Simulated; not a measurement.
Geometry relaxation, with input and output: TiAl4Ni3

TiAl4Ni3 (P4/mmm, 8 atoms in the cell), computed with DFT PBE, scalar-relativistic, plane waves, PAW, no spin polarisation.

The structure was made by a generator, so it may or may not be a known phase. Figures and captions count atoms from 1; the log counts them from 0 in places.

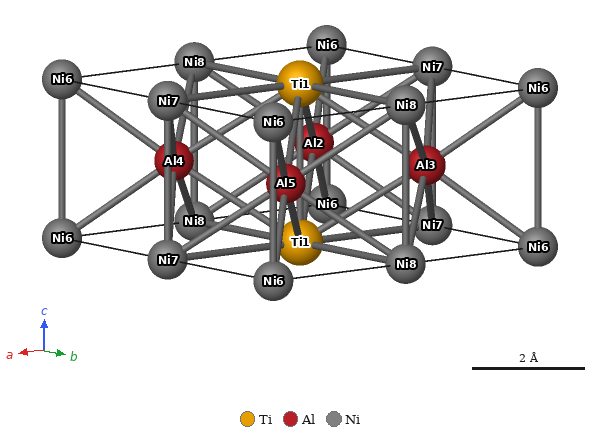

**Figure 1.** The input geometry (ball-and-stick view of the cell of the calculation, seen at an oblique angle; atoms are numbered from 1 in the order of the input).

**Input file**
```yaml
crystal:
  lattice:
    - [6.0649086054, 0.0, 0.0]
    - [0.0, 6.0649086054, 0.0]
    - [0.0, 0.0, 2.880492828]
  atoms:
    - { symbol: Ti, position: [0.5, 0.5, 0.0] }
    - { symbol: Al, position: [0.2353189436, 0.2353189436, 0.5] }
    - { symbol: Al, position: [0.2353189436, 0.7646810564, 0.5] }
    - { symbol: Al, position: [0.7646810564, 0.2353189436, 0.5] }
    - { symbol: Al, position: [0.7646810564, 0.7646810564, 0.5] }
    - { symbol: Ni, position: [0.0, 0.0, 0.0] }
    - { symbol: Ni, position: [0.0, 0.5, 0.0] }
    - { symbol: Ni, position: [0.5, 0.0, 0.0] }
basis:
  ecutwfc: 420
kpoints:
  mp_grid: { grid: [4, 4, 6] }
hamiltonian:
  xc: pbe
scf:
  occupations: { method: gaussian, width: 0.1 }
  lower_state_search: "off"
output:
  forces: true
  stress: true
  eigenvalues: true
relax:
  adjacent_minimum: "off"
  f_tol: 0.04
  max_steps: 70
  cell: { stress_tol: 0.4 }
```

Command:
```bash
dft run input.yaml --threads 1 --pin off --max-ram 2560MiB --backend cpu --events-out ev --progress --plain --runs-dir out
```

**Log**
```
Engine: dft, x86_64-unknown-linux-gnu
Pseudopotentials: kind: paw
Pseudopotential: Ti, paw, valence charge 12, recommended cutoff 420 eV (normal), Ti.paw
Pseudopotential: Al, paw, valence charge 3, recommended cutoff 420 eV (normal), Al.paw
Pseudopotential: Ni, paw, valence charge 18, recommended cutoff 420 eV (normal), Ni.paw
Functional definition: PBE
  parameter kappa = 0.804
  parameter beta = 0.06672455060314922
  exchange = pbe_x(kappa = kappa, mu = beta*pi^2/3)
  correlation = pbe_c(beta = beta)
Crystal: 8 atoms, lattice volume = 105.954 Å³
Basis set: ecut = 420 eV, 2037 PW (Γ), exchange–correlation on 90×90×40 points (8 copies of the dense FFT grid, shifted against one another)
Bands: 47, of which v1, the nominal top of the filled ones, is band 39 counted from 1 (38 counted from 0)
Symmetry: 16 space group operations
Space group: P4/mmm (ITA 123), of the structure as read, at distance tolerance 4.7e-5 Å
k-points: 24 of 96
Non-local potential: Ti, projectors of the file, l = 0: 3, l = 1: 2, l = 2: 3, l = 3: 1
Non-local potential: Al, projectors of the file, l = 0: 2, l = 1: 2, l = 2: 1
Non-local potential: Ni, projectors of the file, l = 0: 3, l = 1: 2, l = 2: 3, l = 3: 1
PAW form: soft (Blöchl's): semilocal exchange-correlation on the pseudo side does not see the compensation charge
PAW one-centre angular grid: Ti, 590 points (default); XC on 64 Gauss nodes
PAW one-centre angular grid: Al, 110 points (default); XC on 64 Gauss nodes
PAW one-centre angular grid: Ni, 590 points (default); XC on 64 Gauss nodes
Initial density: superposition of atomic densities (neutral atoms: chi_scale 0, normalization atom), corrected by the library's trained network
Initial wavefunctions: pseudopotential atomic-orbital guess
Functional: x = pbe(κ = 0.804, μ = 0.2195149727645171), c = pbe(β = 0.06672455060314922)
SCF iter   1: F=—  HF=-22172.873846 eV  |F-HF|=—  |Δ(HF+E_count)|=         —  Δρ=8.46e-3  dr2=5.46e-2  ethr=1.77e-3  ⟨swp⟩=7.8  Hψ=4593  notcnv=0
preconditioner: auto → Kerker (q_TF=auto, 2.593 Å⁻¹)  [metal: Δε(μ)=0.069 eV  Ē_g=5.185 eV  σ=0.100 eV  W_gap=0.35  n_scr=30 (ndim 8)  ℏωp=24.5 eV  f_vac=0.000  D(μ)=3.16/eV (n_scr^D=22)]
SCF iter   2: F=—  HF=-22172.870811 eV  |F-HF|=—  |Δ(HF+E_count)|=   3.04e-3  Δρ=2.41e-3  dr2=5.55e-3  ethr=7.01e-5  ⟨swp⟩=1.7  Hψ=1419  notcnv=0
SCF iter   3: F=—  HF=-22172.869950 eV  |F-HF|=—  |Δ(HF+E_count)|=   8.61e-4  Δρ=1.28e-3  dr2=2.02e-3  ethr=7.12e-6  ⟨swp⟩=2.3  Hψ=1702  notcnv=0
SCF iter   4: F=—  HF=-22172.869740 eV  |F-HF|=—  |Δ(HF+E_count)|=   2.10e-4  Δρ=2.89e-4  dr2=9.77e-5  ethr=2.58e-6  ⟨swp⟩=1.2  Hψ=1108  notcnv=0
SCF iter   5: F=—  HF=-22172.869802 eV  |F-HF|=—  |Δ(HF+E_count)|=   6.21e-5  Δρ=1.61e-4  dr2=1.83e-5  ethr=1.25e-7  ⟨swp⟩=2.0  Hψ=1704  notcnv=0
SCF iter   6: F=—  HF=-22172.869801 eV  |F-HF|=—  |Δ(HF+E_count)|=   1.92e-6  Δρ=3.23e-5  dr2=8.47e-7  ethr=2.35e-8  ⟨swp⟩=2.0  Hψ=1383  notcnv=0
SCF iter   7: F=—  HF=-22172.869800 eV  |F-HF|=—  |Δ(HF+E_count)|=   9.03e-8  Δρ=1.32e-5  dr2=1.15e-7  ethr=1.28e-10  ⟨swp⟩=9.8  Hψ=5118  notcnv=0
SCF iter   8: F=-22172.869800 eV  HF=-22172.869800 eV  |F-HF|=1.51e-8  |Δ(HF+E_count)|=   1.10e-8  Δρ=4.28e-6  dr2=1.36e-8  ethr=1.28e-10  ⟨swp⟩=4.0  Hψ=3666  notcnv=0
SCF 1 converged in 8 iterations: F = -22172.869800 eV  dr2 = 1.36e-8
  greatest PAW one-centre occupation: 1.001 electrons in one spin orbital (limit 2), on the Ni atom at site 5 (counted from 0), in its partial waves of l = 1
relax step   1: F+E_penalty+E_count = -22172.86980042 eV  Δ(F+E_penalty+E_count) = +0.000e0 eV  max|allowed force component| = 8.106e-2 eV/Å  Δτ_max = 0.0000 Å  P = +0.054 GPa  Ω = 105.954 Å³  (8 SCF iters, dr2 threshold 1.00e-7 eV, accepted)
Crystal: 8 atoms, lattice volume = 106.124 Å³
Initial density: handed on by an earlier stage of this run
Initial wavefunctions: those handed on with the density
iter 1 solved again at ethr=3.33e-5 eV; its pass at ethr=3.10e-3 eV (dr2=2.60e-2 eV) is discarded
SCF iter   1: F=—  HF=-22172.877088 eV  |F-HF|=—  |Δ(HF+E_count)|=         —  Δρ=3.25e-3  dr2=2.59e-2  ethr=3.33e-5  ⟨swp⟩=1.8  Hψ=4919  notcnv=0
preconditioner: auto → Kerker (q_TF=auto, 2.592 Å⁻¹)  [metal: Δε(μ)=0.075 eV  Ē_g=5.177 eV  σ=0.100 eV  W_gap=0.37  n_scr=30 (ndim 8)  ℏωp=24.4 eV  f_vac=0.000  D(μ)=3.17/eV (n_scr^D=22)]
SCF iter   2: F=—  HF=-22172.875953 eV  |F-HF|=—  |Δ(HF+E_count)|=   1.14e-3  Δρ=1.38e-3  dr2=6.97e-3  ethr=3.32e-5  ⟨swp⟩=1.0  Hψ=1128  notcnv=0
SCF iter   3: F=—  HF=-22172.875453 eV  |F-HF|=—  |Δ(HF+E_count)|=   5.00e-4  Δρ=5.64e-4  dr2=3.96e-4  ethr=8.93e-6  ⟨swp⟩=1.3  Hψ=1140  notcnv=0
SCF iter   4: F=—  HF=-22172.875471 eV  |F-HF|=—  |Δ(HF+E_count)|=   1.82e-5  Δρ=1.61e-4  dr2=2.20e-5  ethr=5.08e-7  ⟨swp⟩=2.0  Hψ=1582  notcnv=0
SCF iter   5: F=—  HF=-22172.875467 eV  |F-HF|=—  |Δ(HF+E_count)|=   3.52e-6  Δρ=2.71e-5  dr2=1.41e-6  ethr=2.82e-8  ⟨swp⟩=2.0  Hψ=1697  notcnv=0
SCF iter   6: F=-22172.875467 eV  HF=-22172.875467 eV  |F-HF|=1.12e-7  |Δ(HF+E_count)|=   2.46e-7  Δρ=8.45e-6  dr2=1.42e-7  ethr=1.03e-9  ⟨swp⟩=6.4  Hψ=4833  notcnv=0
SCF 2 converged in 6 iterations: F = -22172.875467 eV  dr2 = 1.42e-7
relax step   2: F+E_penalty+E_count = -22172.87546705 eV  Δ(F+E_penalty+E_count) = -5.667e-3 eV  max|allowed force component| = 5.794e-3 eV/Å  Δτ_max = 0.0071 Å  P = -0.141 GPa  Ω = 106.124 Å³  energy of the carried Pulay correction = -5.848e-5 eV  (6 SCF iters, dr2 threshold 8.00e-7 eV, accepted)
Initial wavefunctions: pseudopotential atomic-orbital guess (no wavefunctions were taken with the density)
iter 1 solved again at ethr=1.52e-6 eV; its pass at ethr=3.10e-3 eV (dr2=1.19e-3 eV) is discarded
SCF iter   1: F=—  HF=-22172.875375 eV  |F-HF|=—  |Δ(HF+E_count)|=         —  Δρ=2.00e-4  dr2=1.05e-6  ethr=1.52e-6  ⟨swp⟩=2.1  Hψ=6600  notcnv=0
eigensolver tolerance schedule: the retry pair's looser diagonalisation over-reported the residual by 1130.82 of it (diagonalisation noise at 1.25 of the residual, at the tolerance the schedule requests for it); recorded, not acted on — ethr = c·dr2/N_el stays at c = 1.0e-1
preconditioner: auto → Kerker (q_TF=auto, 2.592 Å⁻¹)  [metal: Δε(μ)=0.050 eV  Ē_g=5.150 eV  σ=0.100 eV  W_gap=0.26  n_scr=30 (ndim 8)  ℏωp=24.4 eV  f_vac=0.000  D(μ)=3.28/eV (n_scr^D=22)]
SCF iter   2: F=—  HF=-22172.875503 eV  |F-HF|=—  |Δ(HF+E_count)|=   1.27e-4  Δρ=1.02e-4  dr2=3.32e-7  ethr=1.35e-9  ⟨swp⟩=2.2  Hψ=2107  notcnv=0
SCF iter   3: F=—  HF=-22172.875523 eV  |F-HF|=—  |Δ(HF+E_count)|=   2.10e-5  Δρ=7.14e-6  dr2=2.57e-8  ethr=4.25e-10  ⟨swp⟩=1.2  Hψ=1170  notcnv=0
iter 4 did not close the SCF: its close was put off for the readings that it lacked (scf_convergence_deferred on its scf_iter line)
SCF iter   4: F=-22172.875524 eV  HF=-22172.875524 eV  |F-HF|=3.79e-9  |Δ(HF+E_count)|=   2.96e-8  Δρ=1.31e-6  dr2=4.92e-9  ethr=3.29e-11  ⟨swp⟩=2.0  Hψ=1705  notcnv=0
iter 5 did not close the SCF: its close was put off for the readings that it lacked (scf_convergence_deferred on its scf_iter line)
SCF iter   5: F=-22172.875524 eV  HF=-22172.875524 eV  |F-HF|=6.84e-10  |Δ(HF+E_count)|=  3.89e-10  Δρ=7.97e-7  dr2=1.11e-9  ethr=6.31e-12  ⟨swp⟩=1.3  Hψ=1290  notcnv=0
SCF iter   6: F=-22172.875524 eV  HF=-22172.875524 eV  |F-HF|=1.09e-11  |Δ(HF+E_count)|=  2.91e-11  Δρ=1.65e-7  dr2=1.79e-11  ethr=1.43e-12  ⟨swp⟩=3.0  Hψ=3547  notcnv=0
SCF 3 converged in 6 iterations: F = -22172.875524 eV  dr2 = 1.79e-11
relax step   3: F+E_penalty+E_count = -22172.87552353 eV  Δ(F+E_penalty+E_count) = -5.647e-5 eV  max|allowed force component| = 5.672e-3 eV/Å  Δτ_max = 0.0000 Å  P = -0.141 GPa  Ω = 106.124 Å³  stress off target by 3.28e-1 GPa  SCF on the basis re-selected at this cell (its energy is not comparable with the rows above)  (6 SCF iters)
```

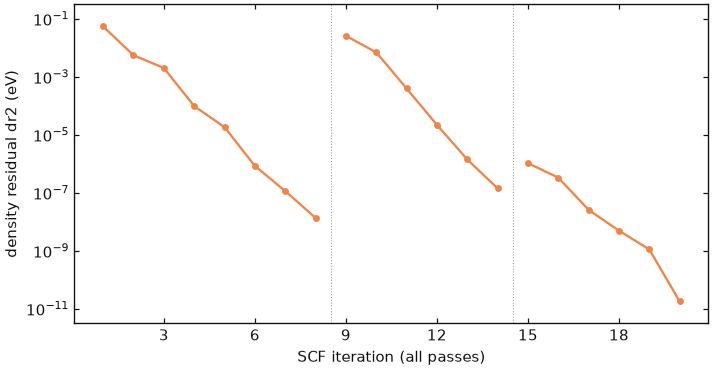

**Figure 2.** Convergence of the self-consistent field: density residual dr2 against the SCF iteration. The dotted lines part the SCF passes of the relaxation: geometry steps, rejected trials and re-solves on a re-selected basis. The passes take 8, 6 and 6 iterations.

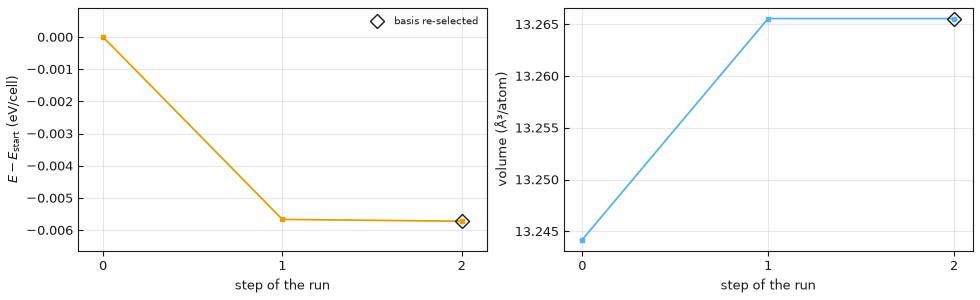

**Figure 3.** Progress of the relaxation, step by step (the first geometry is step 0 here and step 1 in the log).

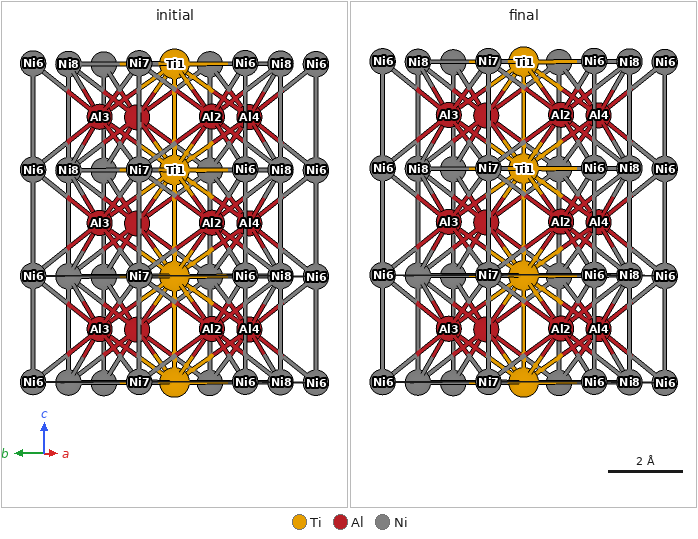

**Figure 4.** Before (left) and after (right) the relaxation, at one scale (ball-and-stick view of the cell of the calculation, repeated 1 × 1 × 3, seen at an oblique angle). After 1 geometry step the energy has fallen by 5.7 meV per cell of the calculation. The largest force component goes from 0.081 to 0.0057 eV/Å. Pressure: 0.05 GPa at the start and −0.14 GPa at the end. The largest moves relative to the cell, 0.007 Å, are those of Al2, Al3, Al4 and Al5. Ti and Ni stay in place. Cell: a = b 6.065 → 6.049 Å (−0.3 %), c 2.880 → 2.900 Å (+0.7 %). Volume +0.2 %. Distances before and after: Ni6–Ni6 2.880 → 2.900 Å, Ti1–Ti1 2.880 → 2.900 Å, Ti1–Ni7 3.032 → 3.025 Å, Ti1–Al2 2.689 → 2.695 Å. The space group stays P4/mmm (No. 123). A last SCF at the same geometry on a re-selected plane-wave basis shifts the energy by −0.1 meV per cell of the calculation. (Atoms are counted from 1 in the order of the input.)

```
basis re-selected at this cell: Δ(F+E_penalty+E_count) = -5.647e-5 eV, ΔP = +0.001 GPa vs the last step (what re-selecting the basis moved, of the pressure what is left beyond the Pulay correction that the steps carried, after the strain that the cell walked since its last selection, with what the two solves' SCF thresholds leave and, on support functions, any second-order correction that the steps lacked; it is no measure of the basis error at this ecutwfc). This SCF's stress stands 3.28e-1 GPa from its target on what of the cell is left free (relax.cell.stress_tol is 4.00e-1 GPa) and its largest allowed force component is 5.67e-3 eV/Å (relax.f_tol is 4.00e-2 eV/Å): within both
SCF converged after 6 iterations
Free energy (F): -22172.875524 eV
Harris-Foulkes:  -22172.875524 eV  (|F-HF|=1.09e-11)
Internal energy: -22172.859117 eV  (E = F + TS)
E sigma→0 (E₀):  -22172.867320 eV
Entropy (-TS):   -0.016407 eV (-2.051 meV/atom)
Fermi energy:    12.782064 eV
--- Per-component energies (eV) ---
  E_band       = -1215.224216
  E_kinetic    = 1226.946121
  E_local      = -15013.777052  (includes V_loc(G=0)·N_el)
  E_nonlocal   = 1965.164255
  E_hartree    = 6480.938939
  E_xc         = -514.796829
  E_vxc        = -571.099840  (∫ρ·V_xc dr)
  E_paw        = -7818.779724  (= ΣΔE_a)
  E_vpaw       = -1784.336842  (= ΣTr[D̂ρ^β])
  E_aug_tail   = 0.001697  (compensation charges beyond the density's cutoff)
  E_ewald      = -8498.556523
  E_smearing   = -0.016407  (= −TS)
  E_closure    = 0.000000  (closes the sum)
  Σ components = -22172.875524   (vs F -22172.875524, Δ=0.00e0)
--- Forces (eV/Å), atoms counted from 1 ---
  atom   1  Ti    -0.00000000    -0.00000000    -0.00000000
  atom   2  Al    -0.00567161    -0.00567161    -0.00000000
  atom   3  Al    -0.00567161     0.00567161     0.00000000
  atom   4  Al     0.00567161    -0.00567161    -0.00000000
  atom   5  Al     0.00567161     0.00567161     0.00000000
  atom   6  Ni    -0.00000000    -0.00000000    -0.00000000
  atom   7  Ni    -0.00000000    -0.00000000    -0.00000000
  atom   8  Ni     0.00000000    -0.00000000    -0.00000000
  max |Σ_I F_I| component: 9.54e-18 eV/Å
--- Stress (GPa, compression-positive) ---
       -0.328497      -0.000000      -0.000000
        0.000000      -0.328497      -0.000000
       -0.000000      -0.000000       0.235125
  P = ⅓ Tr σ = -0.1406 GPa (-1.406 kbar)
--- Band table (eV; the first three rows and the last of 24) ---
  k-point 0: bands = ["-90.6351", "-90.3436", "-90.3435", "-51.0589", "-51.0589", "-51.0252", "-50.8041", "-50.8041", "-50.7813", "-50.7813", "-50.6660", "-50.6660", "-43.6831", "-20.0384", "-20.0384", "-19.7227", "2.2564", "6.0503", "6.0503", "6.3299", "6.7589", "7.5614", "9.7189", "9.8909", "9.9586", "10.1541", "10.1541", "10.4816", "10.6639", "10.6639", "10.6810", "10.7242", "11.2636", "11.2636", "11.3453", "11.3453", "11.3470", "11.7096", "12.3749", "12.4381", "14.7294", "14.8213", "14.8213", "15.2824", "16.2457", "17.3663", "17.3663"]
  k-point 1: bands = ["-90.6348", "-90.3432", "-90.3432", "-51.0584", "-51.0584", "-51.0304", "-50.8036", "-50.8036", "-50.7809", "-50.7809", "-50.6710", "-50.6710", "-43.6722", "-20.0266", "-20.0266", "-19.8199", "2.7618", "6.3659", "6.3659", "6.8239", "7.2753", "7.8701", "9.7069", "9.7069", "9.7848", "10.0160", "10.2119", "10.5932", "10.7144", "10.7144", "10.7318", "10.7734", "11.1433", "11.1433", "11.5713", "11.7228", "11.7329", "11.7329", "12.5122", "12.5363", "14.2481", "14.2481", "14.7414", "15.1002", "16.0147", "16.2706", "18.1190"]
  k-point 2: bands = ["-90.6342", "-90.3426", "-90.3426", "-51.0575", "-51.0575", "-51.0409", "-50.8028", "-50.8028", "-50.7800", "-50.7800", "-50.6812", "-50.6811", "-43.6505", "-20.0107", "-20.0030", "-20.0030", "4.2309", "7.1656", "7.1656", "8.2115", "8.5963", "8.6402", "8.9621", "9.2919", "9.2919", "10.2709", "10.4157", "10.4157", "10.6790", "10.7610", "10.7610", "10.7744", "10.8354", "10.8792", "11.7488", "11.8296", "12.1551", "12.1551", "12.4025", "12.8481", "14.0510", "14.0642", "14.0642", "14.2801", "15.5267", "16.0387", "16.5704"]
  k-point 23: bands = ["-90.6339", "-90.3423", "-90.3423", "-51.0570", "-51.0570", "-51.0461", "-50.8024", "-50.8024", "-50.7797", "-50.7797", "-50.6862", "-50.6862", "-43.6396", "-20.1044", "-19.9914", "-19.9914", "7.0814", "7.4671", "7.4671", "7.9645", "8.3572", "8.4559", "8.4559", "9.0275", "9.7704", "10.0037", "10.0037", "10.0380", "10.4566", "10.7906", "10.7906", "10.9020", "10.9020", "11.0676", "11.3026", "11.8049", "12.4074", "12.4347", "12.4347", "12.8938", "12.8938", "13.1722", "13.4146", "16.7643", "17.1441", "17.1867", "17.3381"]
--- Relaxed structure (2 steps of the walk, 2 accepted, 1 SCFs on fresh bases) ---
  F+E_penalty+E_count = -22172.87552353 eV   max|allowed force component| = 5.672e-3 eV/Å   (the final SCF, on the basis selected at the relaxed cell)
  cell:  # Å, volume = 106.1244 Å³
    - [6.049352818876293, 1.234230603443675e-34, 0.0]
    - [1.234230603443675e-34, 6.049352818876293, 0.0]
    - [0.0, 0.0, 2.899995413550317]
  atoms:
    - { symbol: Ti, position: [0.49999999999999994, 0.49999999999999994, 0.0] }
    - { symbol: Al, position: [0.2344899521646684, 0.2344899521646684, 0.5] }
    - { symbol: Al, position: [0.2344899521646684, 0.7655100478353315, 0.5] }
    - { symbol: Al, position: [0.7655100478353315, 0.2344899521646684, 0.5] }
    - { symbol: Al, position: [0.7655100478353315, 0.7655100478353315, 0.5] }
    - { symbol: Ni, position: [1.787664486024014e-20, -9.923531363442812e-37, 0.0] }
    - { symbol: Ni, position: [1.7876644860240207e-20, 0.49999999999999994, 0.0] }
    - { symbol: Ni, position: [0.49999999999999994, 2.9770594090328436e-36, 0.0] }
```

**Trajectory as extended XYZ (Å, eV, eV/Å), 3 frames, from step=1 to step=3**
```
8
Lattice="6.0649 0.0000 0.0000 0.0000 6.0649 0.0000 0.0000 0.0000 2.8805" Properties=species:S:1:pos:R:3:forces:R:3 step=1 energy=-22172.86980 pressure_GPa=0.05
Ti    3.0325    3.0325    0.0000    0.0000   0.0000   0.0000
Al    1.4272    1.4272    1.4402   -0.0811  -0.0811   0.0000
Al    1.4272    4.6377    1.4402   -0.0811   0.0811   0.0000
Al    4.6377    1.4272    1.4402    0.0811  -0.0811   0.0000
Al    4.6377    4.6377    1.4402    0.0811   0.0811   0.0000
Ni    0.0000    0.0000    0.0000    0.0000   0.0000   0.0000
Ni    0.0000    3.0325    0.0000    0.0000   0.0000   0.0000
Ni    3.0325    0.0000    0.0000    0.0000   0.0000   0.0000
8
Lattice="6.0494 0.0000 0.0000 0.0000 6.0494 0.0000 0.0000 0.0000 2.9000" Properties=species:S:1:pos:R:3:forces:R:3 step=2 energy=-22172.87547 pressure_GPa=-0.14
Ti    3.0247    3.0247    0.0000    0.0000   0.0000   0.0000
Al    1.4185    1.4185    1.4500   -0.0058  -0.0058   0.0000
Al    1.4185    4.6308    1.4500   -0.0058   0.0058   0.0000
Al    4.6308    1.4185    1.4500    0.0058  -0.0058   0.0000
Al    4.6308    4.6308    1.4500    0.0058   0.0058   0.0000
Ni    0.0000    0.0000    0.0000    0.0000   0.0000   0.0000
Ni    0.0000    3.0247    0.0000    0.0000   0.0000   0.0000
Ni    3.0247    0.0000    0.0000    0.0000   0.0000   0.0000
8
Lattice="6.0494 0.0000 0.0000 0.0000 6.0494 0.0000 0.0000 0.0000 2.9000" Properties=species:S:1:pos:R:3:forces:R:3 step=3 energy=-22172.87552 pressure_GPa=-0.14
Ti    3.0247    3.0247    0.0000    0.0000   0.0000   0.0000
Al    1.4185    1.4185    1.4500   -0.0057  -0.0057   0.0000
Al    1.4185    4.6308    1.4500   -0.0057   0.0057   0.0000
Al    4.6308    1.4185    1.4500    0.0057  -0.0057   0.0000
Al    4.6308    4.6308    1.4500    0.0057   0.0057   0.0000
Ni    0.0000    0.0000    0.0000    0.0000   0.0000   0.0000
Ni    0.0000    3.0247    0.0000    0.0000   0.0000   0.0000
Ni    3.0247    0.0000    0.0000    0.0000   0.0000   0.0000
```

**Results in brief**

```tsv
quantity	value
outcome	converged
space group (tolerance 0.01 Å)	P4/mmm (123)
electrons treated	78
free energy	−22172.8755 eV
Fermi energy	12.782 eV
gap on the k-point mesh	none (metallic)
pressure	−0.14 GPa
final volume	106.12 Å³
largest force (length of the vector) at the end	0.008 eV/Å
final cell	a = 6.049 Å, b = 6.049 Å, c = 2.900 Å, α = 90.00°, β = 90.00°, γ = 90.00°
hardware	1 thread of Intel Xeon @ 2.70GHz, 189 GiB of memory available, shared host
wall time	27 s
peak memory	0.47 GiB
```

**Notes**

The run has no spin polarisation, so a magnetic state may lie lower.
